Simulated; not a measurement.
# Y3Sc: one candidate structure, part 4 of 4

Where does Y3Sc go from the start given, A15 type (Pm-3n, No. 223)?

DFT PBE, scalar-relativistic, plane waves, PAW. Earlier steps stand in the parts before.

### 7 Probe: one point at the start (the lower structure)

Input file input.yaml:

```yaml
crystal:
  lattice:
    - [5.5392499032, 0.0, 0.0]
    - [0.0, 7.1672088911, 0.0]
    - [0.0, 0.0, 6.1886395055]
  atoms:
    - { symbol: "Y", position: [0.5, 0.5, 0.8418860423] }
    - { symbol: "Y", position: [0.5, 0.2516531973, 0.329844888] }
    - { symbol: "Y", position: [0.0, 0.0, 0.1581139577] }
    - { symbol: "Y", position: [0.5, 0.7483468027, 0.329844888] }
    - { symbol: "Y", position: [0.0, 0.7516531973, 0.670155112] }
    - { symbol: "Y", position: [0.0, 0.2483468027, 0.670155112] }
    - { symbol: Sc, position: [0.5, 0.0, 0.8297663724] }
    - { symbol: Sc, position: [0.0, 0.5, 0.1702336276] }
basis:
  ecutwfc: 420
kpoints:
  mp_grid: { grid: [4, 4, 4] }
hamiltonian:
  xc: pbe
scf:
  occupations: { method: gaussian, width: 0.1 }
  lower_state_search: "off"
output:
  forces: true
  stress: true
  eigenvalues: true
```

Launch:

```console
$ dft run input.yaml --threads 1 --pin off --max-ram 2560MiB --backend cpu --events-out ev --progress --plain --runs-dir out
```

Log (excerpt; [...] marks lines left out):

```text
Warning: RAYON_NUM_THREADS=1 ignored (pool sized by the plan → 1); use --threads N
[...]
Pseudopotentials: kind: paw
Pseudopotential: Y, paw, valence charge 11, recommended cutoff 420 eV (normal), Y.paw
Pseudopotential: Sc, paw, valence charge 11, recommended cutoff 420 eV (normal), Sc.paw
Functional definition: PBE
[...]
Crystal: 8 atoms, lattice volume = 245.695 Å³
[...]
  atom   5  Y      0.00000000    -0.00158556    -0.00226064
  atom   6  Y      0.00000000     0.00158556    -0.00226064
  atom   7  Sc     0.00000000     0.00000000     0.00143420
  atom   8  Sc     0.00000000     0.00000000    -0.00143420
[...]
--- Stress (GPa, compression-positive) ---
        0.003744       0.000000       0.000000
        0.000000       0.042184       0.000000
        0.000000       0.000000       0.001026
  P = ⅓ Tr σ = 0.0157 GPa (0.157 kbar)
--- Band table (eV; the first three rows and the last of 27) ---
[...]
```

Wall time 17 s (1 thread of Arm Neoverse V2, shared host); peak memory 0.58 GiB.

Read-out: pressure 0.0 GPa, largest force 0.00 eV/Å, gap on this mesh none (metal). By this gap the next run takes a mesh of 8×6×6.

### 8 The relaxation (the lower structure)

input.yaml: that of step 7 with these lines changed.

```diff
@@ -17,3 +17,3 @@
 kpoints:
-  mp_grid: { grid: [4, 4, 4] }
+  mp_grid: { grid: [8, 6, 6] }
 hamiltonian:
@@ -22,3 +22,2 @@
   occupations: { method: gaussian, width: 0.1 }
-  lower_state_search: "off"
 output:
@@ -27 +26,6 @@
   eigenvalues: true
+relax:
+  adjacent_minimum: "off"
+  f_tol: 0.01
+  max_steps: 80
+  cell: { stress_tol: 0.05 }
```

Launch:

```console
$ dft run input.yaml --threads 1 --pin off --max-ram 2560MiB --backend cpu --events-out ev --progress --plain --runs-dir out
```

Log:

```text
Warning: RAYON_NUM_THREADS=1 ignored (pool sized by the plan → 1); use --threads N
Engine: dft, aarch64-unknown-linux-gnu
Pseudopotentials: kind: paw
Pseudopotential: Y, paw, valence charge 11, recommended cutoff 420 eV (normal), Y.paw
Pseudopotential: Sc, paw, valence charge 11, recommended cutoff 420 eV (normal), Sc.paw
Functional definition: PBE
  parameter kappa = 0.804
  parameter beta = 0.06672455060314922
  exchange = pbe_x(kappa = kappa, mu = beta*pi^2/3)
  correlation = pbe_c(beta = beta)
Crystal: 8 atoms, lattice volume = 245.695 Å³
Basis set: ecut = 420 eV, 4785 PW (Γ), exchange–correlation on 80×96×90 points (8 copies of the dense FFT grid, shifted against one another)
Bands: 53, of which v1, the nominal top of the filled ones, is band 44 counted from 1 (43 counted from 0)
Symmetry: 8 space group operations
Space group: Pmmn (ITA 59), of the structure as read, at distance tolerance 6.3e-5 Å
k-points: 80 of 288
Non-local potential: Y, projectors of the file, l = 0: 3, l = 1: 2, l = 2: 2, l = 3: 1
Non-local potential: Sc, projectors of the file, l = 0: 3, l = 1: 2, l = 2: 3, l = 3: 1
PAW form: soft (Blöchl's): semilocal exchange-correlation on the pseudo side does not see the compensation charge
PAW one-centre angular grid: Y, 590 points (default); XC on 64 Gauss nodes
PAW one-centre angular grid: Sc, 590 points (default); XC on 64 Gauss nodes
Initial density: superposition of atomic densities (neutral atoms: chi_scale 0, normalization atom), corrected by the library's trained network
Initial wavefunctions: pseudopotential atomic-orbital guess
Functional: x = pbe(κ = 0.804, μ = 0.2195149727645171), c = pbe(β = 0.06672455060314922)
SCF iter   1: F=—  HF=-27363.506388 eV  |F-HF|=—  |Δ(HF+E_count)|=         —  Δρ=2.06e-3  dr2=1.63e-2  ethr=1.77e-3  ⟨swp⟩=7.9  Hψ=19000  notcnv=0
preconditioner: auto → Kerker (q_TF=auto, 2.299 Å⁻¹)  [metal: Δε(μ)=0.003 eV  Ē_g=2.041 eV  σ=0.100 eV  W_gap=0.02  n_scr=44 (ndim 8)  ℏωp=11.6 eV  f_vac=0.000  D(μ)=15.26/eV (n_scr^D=148)]
SCF iter   2: F=—  HF=-27363.508523 eV  |F-HF|=—  |Δ(HF+E_count)|=   2.14e-3  Δρ=1.14e-3  dr2=4.32e-3  ethr=1.86e-5  ⟨swp⟩=2.0  Hψ=5418  notcnv=0  defer=2
SCF iter   3: F=—  HF=-27363.509100 eV  |F-HF|=—  |Δ(HF+E_count)|=   5.77e-4  Δρ=3.17e-4  dr2=3.31e-4  ethr=4.91e-6  ⟨swp⟩=2.0  Hψ=4928  notcnv=0  defer=2
SCF iter   4: F=—  HF=-27363.509110 eV  |F-HF|=—  |Δ(HF+E_count)|=   1.02e-5  Δρ=5.84e-5  dr2=1.13e-5  ethr=3.76e-7  ⟨swp⟩=2.0  Hψ=5036  notcnv=0  defer=2
SCF iter   5: F=—  HF=-27363.509159 eV  |F-HF|=—  |Δ(HF+E_count)|=   4.89e-5  Δρ=1.68e-5  dr2=1.13e-6  ethr=1.28e-8  ⟨swp⟩=2.0  Hψ=5243  notcnv=0  defer=2
SCF iter   6: F=-27363.509159 eV  HF=-27363.509159 eV  |F-HF|=3.83e-8  |Δ(HF+E_count)|=   4.32e-8  Δρ=4.55e-6  dr2=7.29e-8  ethr=1.14e-10  ⟨swp⟩=9.7  Hψ=18382  notcnv=0
SCF 1 converged in 6 iterations: F = -27363.509159 eV  dr2 = 7.29e-8
relax step   1: F+E_penalty+E_count = -27363.50915895 eV  Δ(F+E_penalty+E_count) = +0.000e0 eV  max|allowed force component| = 1.021e-2 eV/Å  Δτ_max = 0.0000 Å  P = -0.039 GPa  Ω = 245.695 Å³  (6 SCF iters, dr2 threshold 1.00e-7 eV, accepted)
Crystal: 8 atoms, lattice volume = 245.421 Å³
Basis set: ecut = 420 eV, 4777 PW (Γ), exchange–correlation on 80×96×90 points (8 copies of the dense FFT grid, shifted against one another)
Initial density: handed on by an earlier stage of this run
Initial wavefunctions: those handed on with the density
iter 1 solved again at ethr=7.56e-7 eV; its pass at ethr=3.10e-3 eV (dr2=6.65e-4 eV) is discarded
SCF iter   1: F=—  HF=-27363.509738 eV  |F-HF|=—  |Δ(HF+E_count)|=         —  Δρ=2.54e-4  dr2=5.98e-4  ethr=7.56e-7  ⟨swp⟩=2.5  Hψ=17877  notcnv=0
preconditioner: auto → Kerker (q_TF=auto, 2.300 Å⁻¹)  [metal: Δε(μ)=0.005 eV  Ē_g=2.035 eV  σ=0.100 eV  W_gap=0.03  n_scr=44 (ndim 8)  ℏωp=11.6 eV  f_vac=0.000  D(μ)=15.27/eV (n_scr^D=148)]
SCF iter   2: F=—  HF=-27363.509662 eV  |F-HF|=—  |Δ(HF+E_count)|=   7.59e-5  Δρ=1.22e-4  dr2=1.36e-4  ethr=6.79e-7  ⟨swp⟩=1.4  Hψ=4284  notcnv=0
SCF iter   3: F=—  HF=-27363.509645 eV  |F-HF|=—  |Δ(HF+E_count)|=   1.76e-5  Δρ=3.44e-5  dr2=7.91e-6  ethr=1.55e-7  ⟨swp⟩=2.0  Hψ=4768  notcnv=0
SCF iter   4: F=—  HF=-27363.509676 eV  |F-HF|=—  |Δ(HF+E_count)|=   3.15e-5  Δρ=1.08e-5  dr2=4.61e-7  ethr=8.98e-9  ⟨swp⟩=2.0  Hψ=5013  notcnv=0
SCF iter   5: F=—  HF=-27363.509676 eV  |F-HF|=—  |Δ(HF+E_count)|=   4.85e-8  Δρ=4.00e-6  dr2=9.78e-8  ethr=5.24e-10  ⟨swp⟩=2.0  Hψ=7882  notcnv=0
SCF iter   6: F=-27363.509676 eV  HF=-27363.509676 eV  |F-HF|=4.58e-9  |Δ(HF+E_count)|=   1.78e-8  Δρ=1.10e-6  dr2=6.76e-9  ethr=6.14e-11  ⟨swp⟩=4.9  Hψ=13234  notcnv=0
SCF 2 converged in 6 iterations: F = -27363.509676 eV  dr2 = 6.76e-9
relax step   2: F+E_penalty+E_count = -27363.50967620 eV  Δ(F+E_penalty+E_count) = -5.173e-4 eV  max|allowed force component| = 1.838e-3 eV/Å  Δτ_max = 0.0039 Å  P = +0.008 GPa  Ω = 245.421 Å³  energy of the carried Pulay correction = +1.320e-5 eV  (6 SCF iters, dr2 threshold 5.40e-8 eV, accepted)
Initial wavefunctions: pseudopotential atomic-orbital guess (no wavefunctions were taken with the density)
iter 1 solved again at ethr=2.94e-7 eV; its pass at ethr=3.10e-3 eV (dr2=2.59e-4 eV) is discarded
SCF iter   1: F=—  HF=-27363.509629 eV  |F-HF|=—  |Δ(HF+E_count)|=         —  Δρ=3.17e-6  dr2=7.57e-9  ethr=2.94e-7  ⟨swp⟩=4.0  Hψ=28978  notcnv=0
eigensolver tolerance schedule: the retry pair's looser diagonalisation over-reported the residual by 34204.57 of it (diagonalisation noise at an unbounded share of the residual, at the tolerance the schedule requests for it); recorded, not acted on — ethr = c·dr2/N_el stays at c = 1.0e-1
preconditioner: auto → Kerker (q_TF=auto, 2.300 Å⁻¹)  [metal: Δε(μ)=0.004 eV  Ē_g=2.034 eV  σ=0.100 eV  W_gap=0.02  n_scr=44 (ndim 8)  ℏωp=11.6 eV  f_vac=0.000  D(μ)=15.29/eV (n_scr^D=148)]
SCF iter   2: F=—  HF=-27363.509663 eV  |F-HF|=—  |Δ(HF+E_count)|=   3.45e-5  Δρ=1.59e-6  dr2=2.76e-9  ethr=8.60e-12  ⟨swp⟩=3.5  Hψ=9236  notcnv=0
SCF iter   3: F=—  HF=-27363.509663 eV  |F-HF|=—  |Δ(HF+E_count)|=   1.51e-8  Δρ=2.91e-7  dr2=1.59e-10  ethr=3.13e-12  ⟨swp⟩=2.0  Hψ=4999  notcnv=0
iter 4 did not close the SCF: its close was put off for the readings that it lacked (scf_convergence_deferred on its scf_iter line)
SCF iter   4: F=-27363.509663 eV  HF=-27363.509663 eV  |F-HF|=7.28e-12  |Δ(HF+E_count)|=  1.60e-10  Δρ=1.06e-7  dr2=2.46e-11  ethr=1.00e-12  ⟨swp⟩=1.0  Hψ=4240  notcnv=0
iter 5 did not close the SCF: its close was put off for the readings that it lacked (scf_convergence_deferred on its scf_iter line)
SCF iter   5: F=-27363.509663 eV  HF=-27363.509663 eV  |F-HF|=7.28e-12  |Δ(HF+E_count)|=  7.28e-12  Δρ=2.93e-8  dr2=3.28e-12  ethr=1.00e-12  ⟨swp⟩=1.0  Hψ=4240  notcnv=0
iter 6 did not close the SCF: its close was put off for the readings that it lacked (scf_convergence_deferred on its scf_iter line)
SCF iter   6: F=-27363.509663 eV  HF=-27363.509663 eV  |F-HF|=0.00e0  |Δ(HF+E_count)|=  7.28e-12  Δρ=8.34e-9  dr2=2.08e-13  ethr=1.00e-12  ⟨swp⟩=1.0  Hψ=4240  notcnv=0
iter 7 did not close the SCF: its close was put off for the readings that it lacked (scf_convergence_deferred on its scf_iter line)
SCF iter   7: F=-27363.509663 eV  HF=-27363.509663 eV  |F-HF|=7.28e-12  |Δ(HF+E_count)|=    0.00e0  Δρ=2.85e-9  dr2=2.68e-14  ethr=1.00e-12  ⟨swp⟩=1.0  Hψ=4240  notcnv=0
SCF iter   8: F=-27363.509663 eV  HF=-27363.509663 eV  |F-HF|=3.64e-12  |Δ(HF+E_count)|=    0.00e0  Δρ=1.20e-9  dr2=2.59e-15  ethr=1.00e-12  ⟨swp⟩=2.2  Hψ=9427  notcnv=0
SCF 3 converged in 8 iterations: F = -27363.509663 eV  dr2 = 2.59e-15
relax step   3: F+E_penalty+E_count = -27363.50966337 eV  Δ(F+E_penalty+E_count) = +1.283e-5 eV  max|allowed force component| = 1.818e-3 eV/Å  Δτ_max = 0.0000 Å  P = +0.008 GPa  Ω = 245.421 Å³  stress off target by 2.70e-2 GPa  SCF on the basis re-selected at this cell (its energy is not comparable with the rows above)  (8 SCF iters)
basis re-selected at this cell: Δ(F+E_penalty+E_count) = +1.283e-5 eV, ΔP = +0.000 GPa vs the last step (what re-selecting the basis moved, of the pressure what is left beyond the Pulay correction that the steps carried, after the strain that the cell walked since its last selection, with what the two solves' SCF thresholds leave and, on support functions, any second-order correction that the steps lacked; it is no measure of the basis error at this ecutwfc). This SCF's stress stands 2.70e-2 GPa from its target on what of the cell is left free (relax.cell.stress_tol is 5.00e-2 GPa) and its largest allowed force component is 1.82e-3 eV/Å (relax.f_tol is 1.00e-2 eV/Å): within both
SCF converged after 8 iterations
Free energy (F): -27363.509663 eV
Harris-Foulkes:  -27363.509663 eV  (|F-HF|=3.64e-12)
Internal energy: -27363.433232 eV  (E = F + TS)
E sigma→0 (E₀):  -27363.471448 eV
Entropy (-TS):   -0.076431 eV (-9.554 meV/atom)
Fermi energy:    9.349964 eV
--- Per-component energies (eV) ---
  E_band       = -1066.250994
  E_kinetic    = 2347.403478
  E_local      = -5405.079633  (includes V_loc(G=0)·N_el)
  E_nonlocal   = 467.122345
  E_hartree    = 1762.084732
  E_xc         = -1245.503191
  E_vxc        = -1448.482718  (∫ρ·V_xc dr)
  E_paw        = -18862.913364  (= ΣΔE_a)
  E_vpaw       = -551.383965  (= ΣTr[D̂ρ^β])
  E_aug_tail   = 0.000037  (compensation charges beyond the density's cutoff)
  E_ewald      = -6426.547636
  E_smearing   = -0.076431  (= −TS)
  E_closure    = 0.000000  (closes the sum)
  Σ components = -27363.509663   (vs F -27363.509663, Δ=0.00e0)
--- Forces (eV/Å), atoms counted from 1 ---
  atom   1  Y      0.00000000     0.00000000     0.00087577
  atom   2  Y      0.00000000     0.00181819    -0.00013324
  atom   3  Y      0.00000000     0.00000000    -0.00087577
  atom   4  Y     -0.00000000    -0.00181819    -0.00013324
  atom   5  Y      0.00000000     0.00181819     0.00013324
  atom   6  Y      0.00000000    -0.00181819     0.00013324
  atom   7  Sc     0.00000000     0.00000000     0.00129187
  atom   8  Sc     0.00000000     0.00000000    -0.00129187
  max |Σ_I F_I| component: 8.67e-19 eV/Å
--- Stress (GPa, compression-positive) ---
        0.026994       0.000000       0.000000
        0.000000      -0.008383       0.000000
        0.000000       0.000000       0.004292
  P = ⅓ Tr σ = 0.0076 GPa (0.076 kbar)
--- Band table (eV; the first three rows and the last of 80) ---
  k-point 0: bands = ["-40.3958", "-40.3957", "-33.1770", "-33.1325", "-33.1252", "-33.1043", "-33.1010", "-33.0846", "-19.0121", "-19.0108", "-19.0106", "-19.0102", "-19.0081", "-19.0064", "-13.4218", "-13.3637", "-13.3324", "-13.2647", "-13.2626", "-13.2579", "-13.2483", "-13.2199", "-13.1667", "-13.0767", "-13.0570", "-13.0301", "-13.0140", "-12.9948", "-12.9686", "-12.9505", "-12.9485", "-12.9457", "4.6075", "7.4147", "7.5968", "7.7255", "7.8312", "8.2014", "8.5639", "8.6723", "8.8061", "8.8241", "8.9086", "8.9207", "9.0547", "9.2751", "10.0989", "10.3957", "10.4533", "10.5311", "10.7648", "10.7926", "10.8643"]
  k-point 1: bands = ["-40.3958", "-40.3957", "-33.1743", "-33.1325", "-33.1284", "-33.1033", "-33.1011", "-33.0851", "-19.0124", "-19.0108", "-19.0105", "-19.0100", "-19.0080", "-19.0065", "-13.4164", "-13.3872", "-13.2966", "-13.2714", "-13.2619", "-13.2545", "-13.2360", "-13.2346", "-13.1431", "-13.1321", "-13.0309", "-13.0201", "-13.0140", "-13.0040", "-12.9701", "-12.9681", "-12.9447", "-12.9388", "4.7553", "7.2655", "7.5943", "7.6220", "7.8171", "8.3788", "8.5477", "8.5911", "8.7185", "8.7433", "8.7847", "9.0280", "9.0654", "9.3570", "10.0350", "10.4565", "10.4593", "10.5354", "10.6667", "10.8061", "10.8549"]
  k-point 2: bands = ["-40.3958", "-40.3957", "-33.1672", "-33.1365", "-33.1323", "-33.1012", "-33.1010", "-33.0865", "-19.0128", "-19.0108", "-19.0104", "-19.0096", "-19.0079", "-19.0066", "-13.4047", "-13.4042", "-13.2910", "-13.2687", "-13.2604", "-13.2502", "-13.2314", "-13.1875", "-13.1865", "-13.1085", "-13.0324", "-13.0296", "-13.0288", "-13.0245", "-13.0075", "-12.9517", "-12.9309", "-12.9277", "5.1802", "6.5830", "7.5965", "7.6975", "8.0773", "8.2675", "8.4418", "8.4680", "8.5763", "8.7136", "8.9427", "9.0640", "9.1774", "9.4991", "9.7201", "10.1827", "10.5243", "10.5841", "10.5895", "10.8990", "10.9213"]
  k-point 79: bands = ["-40.3957", "-40.3957", "-33.1293", "-33.1293", "-33.1273", "-33.1273", "-33.1059", "-33.1059", "-19.0116", "-19.0116", "-19.0105", "-19.0105", "-19.0066", "-19.0066", "-13.3796", "-13.3796", "-13.2912", "-13.2912", "-13.2695", "-13.2695", "-13.2311", "-13.2311", "-13.0786", "-13.0786", "-13.0609", "-13.0609", "-13.0036", "-13.0036", "-12.9818", "-12.9818", "-12.9734", "-12.9734", "7.3886", "7.3886", "7.4822", "7.4822", "7.5919", "7.5919", "7.6944", "7.6944", "9.4277", "9.4277", "9.5277", "9.5277", "9.5654", "9.5654", "9.5882", "9.5882", "10.2676", "10.2676", "10.3209", "10.3209", "10.3584"]
--- Relaxed structure (2 steps of the walk, 2 accepted, 1 SCFs on fresh bases) ---
  F+E_penalty+E_count = -27363.50966337 eV   max|allowed force component| = 1.818e-3 eV/Å   (the final SCF, on the basis selected at the relaxed cell)
  cell:  # Å, volume = 245.4207 Å³
    - [5.5474880606776615, 0.0, 0.0]
    - [0.0, 7.15189336744475, 0.0]
    - [0.0, 0.0, 6.185770975697845]
  atoms:
    - { symbol: Y, position: [0.5, 0.5, 0.8418440850271123] }
    - { symbol: Y, position: [0.5, 0.2513409464321285, 0.33036428607735374] }
    - { symbol: Y, position: [0.0, 7.563628945096259e-21, 0.15815591497288775] }
    - { symbol: Y, position: [0.5, 0.7486590535678715, 0.33036428607735374] }
    - { symbol: Y, position: [0.0, 0.7513409464321285, 0.6696357139226462] }
    - { symbol: Y, position: [0.0, 0.24865905356787152, 0.6696357139226462] }
    - { symbol: Sc, position: [0.5, 7.563628945096259e-21, 0.8301324115828799] }
    - { symbol: Sc, position: [0.0, 0.5, 0.16986758841712013] }
```

Wall time 3.1 min (1 thread of Arm Neoverse V2, shared host); peak memory 0.94 GiB.

Step by step:

```
step  E - E(step 1) (eV/cell)  largest force component (eV/Å)  pressure (GPa)  volume (Å³)
   1                   0.0000                          0.0102           -0.04       245.69
   2                  -0.0005                          0.0018            0.01       245.42
   3                  -0.0005                          0.0018            0.01       245.42
```

Step 1 is the start. Step 3 repeats the geometry before it on a plane-wave basis chosen anew for that cell, so its energy need not be comparable with the rows above.

|  | before | after | change |
| --- | --- | --- | --- |
| a (Å) | 5.539 | 5.547 | +0.1 % |
| b (Å) | 7.167 | 7.152 | -0.2 % |
| c (Å) | 6.189 | 6.186 | 0.0 % |
| volume (Å³/atom) | 30.71 | 30.68 | -0.1 % |
| shortest distance (Å) | 3.435 | 3.437 | 0.0 % |
| space group (0.01 Å) | Pmmn | Pmmn | same |

Forces and stress were held to the start's 8 operations: a distortion of lower symmetry was not tested.

### 9 Variant: dispersion d3bjatm

Input file input.yaml:

```yaml
crystal:
  lattice:
    - [5.5474880607, 0.0, 0.0]
    - [0.0, 7.1518933674, 0.0]
    - [0.0, 0.0, 6.1857709757]
  atoms:
    - { symbol: "Y", position: [0.5, 0.5, 0.841844085] }
    - { symbol: "Y", position: [0.5, 0.2513409464, 0.3303642861] }
    - { symbol: "Y", position: [0.0, 0.0, 0.158155915] }
    - { symbol: "Y", position: [0.5, 0.7486590536, 0.3303642861] }
    - { symbol: "Y", position: [0.0, 0.7513409464, 0.6696357139] }
    - { symbol: "Y", position: [0.0, 0.2486590536, 0.6696357139] }
    - { symbol: Sc, position: [0.5, 0.0, 0.8301324116] }
    - { symbol: Sc, position: [0.0, 0.5, 0.1698675884] }
basis:
  ecutwfc: 420
kpoints:
  mp_grid: { grid: [8, 6, 6] }
hamiltonian:
  xc: pbe
  dispersion: d3bjatm
scf:
  occupations: { method: gaussian, width: 0.1 }
output:
  forces: true
  eigenvalues: true
  stress: true
```

Launch:

```console
$ dft run input.yaml --threads 1 --pin off --max-ram 2560MiB --backend cpu --events-out ev --progress --plain --runs-dir out
```

Log (excerpt; [...] marks lines left out):

```text
Warning: RAYON_NUM_THREADS=1 ignored (pool sized by the plan → 1); use --threads N
[...]
Pseudopotentials: kind: paw
Pseudopotential: Y, paw, valence charge 11, recommended cutoff 420 eV (normal), Y.paw
Pseudopotential: Sc, paw, valence charge 11, recommended cutoff 420 eV (normal), Sc.paw
Functional definition: PBE
[...]
Crystal: 8 atoms, lattice volume = 245.421 Å³
[...]
  atom   5  Y      0.00000000     0.00159665     0.00060622
  atom   6  Y      0.00000000    -0.00159665     0.00060622
  atom   7  Sc     0.00000000     0.00000000     0.00375766
  atom   8  Sc     0.00000000     0.00000000    -0.00375766
[...]
--- Stress (GPa, compression-positive) ---
       -1.631626       0.000000       0.000000
        0.000000      -1.654476       0.000000
        0.000000       0.000000      -1.642701
  P = ⅓ Tr σ = -1.6429 GPa (-16.429 kbar)
--- Band table (eV; the first three rows and the last of 80) ---
[...]
```

Run time: 49 s. Hardware: 1 thread of Arm Neoverse V2, shared host; peak memory 0.91 GiB.

```csv
run,ending,energy change,pressure (GPa),gap (eV),force (eV/Å),cycles,time
step 8,converged,0,0.0,0.00,0.00,-,3.1 min
variant,converged,-327.9 meV/atom (offset of the dispersion model),-1.6,0.00,0.00,6,49 s
```

Changing the dispersion term moves the energy by -327.9 meV/atom, and the pressure goes from 0.0 to -1.6 GPa. The dispersion term adds attraction between atoms and pulls the pressure down.

### 10 Results

This closing draws on all 4 parts.

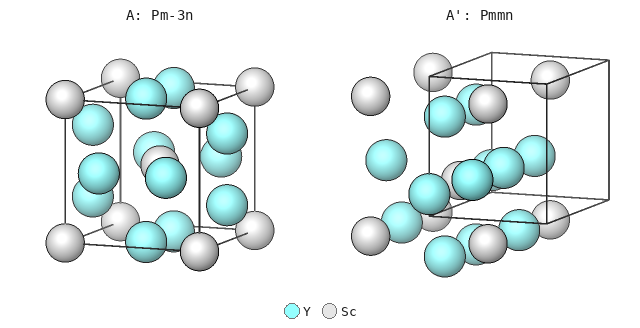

The relaxed structures, one cell each, at one scale.

Formation energies count from the elements, computed with the same settings in runs not shown here.

```
candidate                      start  space group at the end  atoms  volume (Å³/atom)  energy above the lowest (meV/atom)  gap on the mesh (eV)  formation energy (eV/atom)
       A'         from a rattle test                    Pmmn      8             30.68                                 0.0                  0.00                      +0.021
        A  A15 type (Pm-3n, No. 223)                   Pm-3n      8             31.93                               256.1                  0.00                      +0.277
```

In words: The lowest is A', in Pmmn; A follows 256 meV/atom higher. Other structures, not tried here, may lie lower. The lowest formation energy here, +0.02 eV/atom, is positive, so the elements lie lower than the structures tried; another structure of the compound can lie lower.
